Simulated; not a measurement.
Single-point calculation of CdBi₃O

- system: CdBi₃O (R-3m, 5 atoms in the cell)
- method: DFT, PBE, plane waves, PAW

The structure was made by a generator, so it may or may not be a known phase. The run did not end well. Figures and captions count atoms from 1; the log counts them from 0 in places.

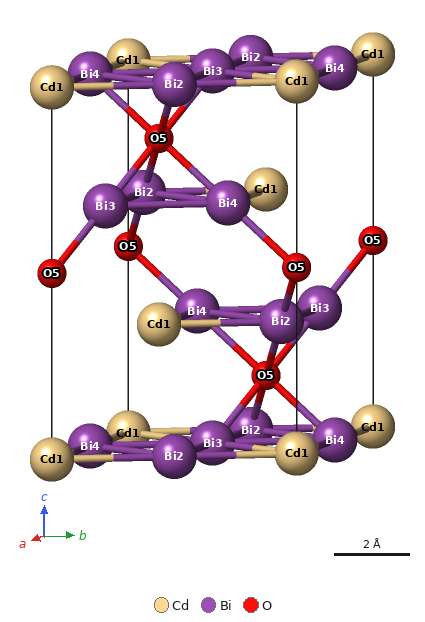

The input geometry (ball-and-stick view of the cell 3 times as large as that of the calculation, set on its symmetry axes, seen slightly off an axis; atoms are numbered from 1 in the order of the input).

**Outcome**

- outcome: stopped at the time limit
- space group (tolerance 0.01 Å): R-3m (166)
- hardware: 1 thread of Intel Xeon @ 2.70GHz, 189 GiB of memory available, shared host
- wall time: 54 s
- peak memory: 1.1 GiB

**What went wrong**

Settings chosen away from the usual ones: scf.mixing.preconditioner set to resta; magnetization set to {"spin_polarized": true}. The run was cut off by its time limit, so the output is incomplete.

**Input**
```yaml
crystal:
  lattice:
    - [3.3569993976, 1.9381645059, 3.3473754487]
    - [-3.3569993976, 1.9381645059, 3.3473754487]
    - [0.0, -3.8763290118, 3.3473754487]
  atoms:
    - { symbol: Cd, position: [0.0, 0.0, 0.0], spin: 1.0 }
    - { symbol: Bi, position: [0.0, 0.5, 0.5], spin: 3.0 }
    - { symbol: Bi, position: [0.5, 0.0, 0.5], spin: 1.0 }
    - { symbol: Bi, position: [0.5, 0.5, 0.0], spin: 2.0 }
    - { symbol: O, position: [0.5, 0.5, 0.5], spin: 3.0 }
basis:
  ecutwfc: 420
kpoints:
  mp_grid: { grid: [6, 6, 6] }
hamiltonian:
  xc: pbe
scf:
  occupations: { method: gaussian, width: 0.1 }
  mixing: { preconditioner: resta }
output:
  forces: true
  eigenvalues: true
  stress: true
magnetization:
  spin_polarized: true
```

Run as:
```bash
dft run input.yaml --threads 1 --pin off --max-ram 2560MiB --backend cpu --events-out ev --progress --plain --runs-dir out
```

**What the program printed**
```
Engine: dft, x86_64-unknown-linux-gnu
Pseudopotentials: kind: paw
Pseudopotential: Cd, paw, valence charge 20, recommended cutoff 420 eV (normal), Cd.paw
Pseudopotential: Bi, paw, valence charge 15, recommended cutoff 420 eV (normal), Bi.paw
Pseudopotential: O, paw, valence charge 6, recommended cutoff 420 eV (normal), O.paw
Functional definition: PBE
  parameter kappa = 0.804
  parameter beta = 0.06672455060314922
  exchange = pbe_x(kappa = kappa, mu = beta*pi^2/3)
  correlation = pbe_c(beta = beta)
Crystal: 5 atoms, lattice volume = 130.677 Å³
Basis set: ecut = 420 eV, 2543 PW (Γ), exchange–correlation on 72×72×72 points (8 copies of the dense FFT grid, shifted against one another)
Bands: 49, of which v1, the nominal top of the filled ones, is band 36 counted from 1 (35 counted from 0)
Symmetry: 2 space group operations
Space group: P-1 (ITA 2), of the structure as read, at distance tolerance 5.1e-5 Å
Magnetic group: BNS 2.4 (UNI 4), of the structure as read, at distance tolerance 5.1e-5 Å
k-points: 112 of 216
Non-local potential: Cd, projectors of the file, l = 0: 3, l = 1: 2, l = 2: 2, l = 3: 1
Non-local potential: Bi, projectors of the file, l = 0: 2, l = 1: 2, l = 2: 2, l = 3: 2
Non-local potential: O, projectors of the file, l = 0: 2, l = 1: 2, l = 2: 1
PAW form: soft (Blöchl's): semilocal exchange-correlation on the pseudo side does not see the compensation charge
PAW one-centre angular grid: Cd, 590 points (default); XC on 64 Gauss nodes
PAW one-centre angular grid: Bi, 590 points (default); XC on 64 Gauss nodes
PAW one-centre angular grid: O, 110 points (default); XC on 64 Gauss nodes
Initial density: superposition of atomic densities (chi_scale 0.1, normalization cell, long waves kept (reshape's long-wave potential 0.24 eV rms))
Starting moments: Σ|m| = 10 μB on 5 of 5 sites
Initial wavefunctions: pseudopotential atomic-orbital guess
Functional: x = pbe(κ = 0.804, μ = 0.2195149727645171), c = pbe(β = 0.06672455060314922)
SCF iter   1: F=—  HF=-46010.383392 eV  |F-HF|=—  |Δ(HF+E_count)|=         —  Δρ=1.14e-1 (↑1.14e-1 ↓8.45e-2)  dr2=2.98e1  dr2_m=8.47e0  M=1.741 μB ∫|m|=1.934 μB  β_m=0.30  ethr=3.10e-3  ⟨swp⟩=10.6  Hψ=51702  notcnv=0  defer=33
preconditioner: resta → none: no Penn estimate of ε∞ (the spectrum reads as a metal's), so the residual is mixed unfiltered; type scf.mixing.eps_inf to filter at a value of your own  [metal: Δε(μ)=0.003 eV  Ē_g=19.900 eV  σ=0.100 eV  W_gap=0.01  ℏωp=25.8 eV]
SCF iter   2: F=—  HF=-46009.860316 eV  |F-HF|=—  |Δ(HF+E_count)|=   5.23e-1  Δρ=1.16e-1 (↑5.51e-2 ↓1.16e-1)  dr2=1.50e1  dr2_m=6.90e0  M=0.872 μB ∫|m|=0.987 μB  β_m=0.30  ethr=3.10e-3  ⟨swp⟩=3.9  Hψ=28715  notcnv=0  defer=1364
SCF iter   3: F=—  HF=-46008.154514 eV  |F-HF|=—  |Δ(HF+E_count)|=    1.71e0  Δρ=5.85e-2 (↑4.54e-2 ↓5.85e-2)  dr2=8.17e-1  dr2_m=3.15e0  M=0.764 μB ∫|m|=0.875 μB  β_m=0.30  ethr=3.10e-3  ⟨swp⟩=2.9  Hψ=18988  notcnv=0  defer=1267
SCF iter   4: F=—  HF=-46008.641534 eV  |F-HF|=—  |Δ(HF+E_count)|=   4.87e-1  Δρ=4.18e-2 (↑4.18e-2 ↓3.38e-2)  dr2=2.04e-1  dr2_m=1.67e0  M=0.642 μB ∫|m|=0.749 μB  β_m=0.30  ethr=1.15e-3  ⟨swp⟩=2.1  Hψ=18270  notcnv=0  defer=1258
SCF iter   5: F=—  HF=-46008.974617 eV  |F-HF|=—  |Δ(HF+E_count)|=   3.33e-1  Δρ=3.36e-2 (↑2.47e-2 ↓3.36e-2)  dr2=2.98e-1  dr2_m=9.94e-1  M=0.495 μB ∫|m|=0.590 μB  β_m=0.30  ethr=2.87e-4  ⟨swp⟩=2.0  Hψ=16586  notcnv=0  defer=1257
SCF iter   6: F=—  HF=-46009.116479 eV  |F-HF|=—  |Δ(HF+E_count)|=   1.42e-1  Δρ=2.20e-2 (↑2.20e-2 ↓2.14e-2)  dr2=1.10e-3  dr2_m=5.66e-1  M=0.359 μB ∫|m|=0.460 μB  β_m=0.30  ethr=2.87e-4  ⟨swp⟩=2.0  Hψ=15085  notcnv=0  defer=1257
SCF iter   7: F=—  HF=-46009.221942 eV  |F-HF|=—  |Δ(HF+E_count)|=   1.05e-1  Δρ=1.69e-2 (↑1.65e-2 ↓1.69e-2)  dr2=5.51e-4  dr2_m=3.35e-1  M=0.275 μB ∫|m|=0.365 μB  β_m=0.30  ethr=1.55e-6  ⟨swp⟩=2.5  Hψ=15441  notcnv=0  defer=1257
Mixer restart at iter 7: flushing history
spin-set hold released at iteration 7 (site moments contracting): the magnetisation degrees of freedom join the quasi-Newton model from the next iteration; the mixer history was flushed
SCF iter   8: F=—  HF=-46009.284785 eV  |F-HF|=—  |Δ(HF+E_count)|=   6.28e-2  Δρ=1.31e-2 (↑1.31e-2 ↓1.29e-2)  dr2=1.70e-4  dr2_m=2.01e-1  M=0.209 μB ∫|m|=0.290 μB  β_m=0.65  ethr=7.76e-7  ⟨swp⟩=2.5  Hψ=14336  notcnv=0  defer=1257
```

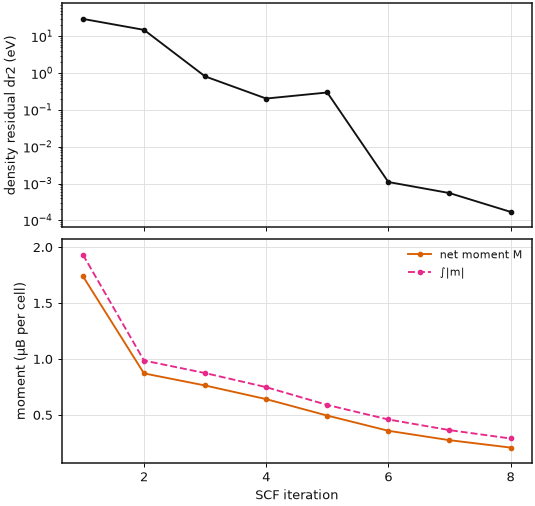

Convergence of the self-consistent field: density residual dr2 and magnetic moment against the SCF iteration. The run ended after 8 iterations. The net moment goes from 1.7 to 0.2 μB per cell.

```
Error: SIGTERM received: cancelled by the caller after 8 completed SCF iterations
```
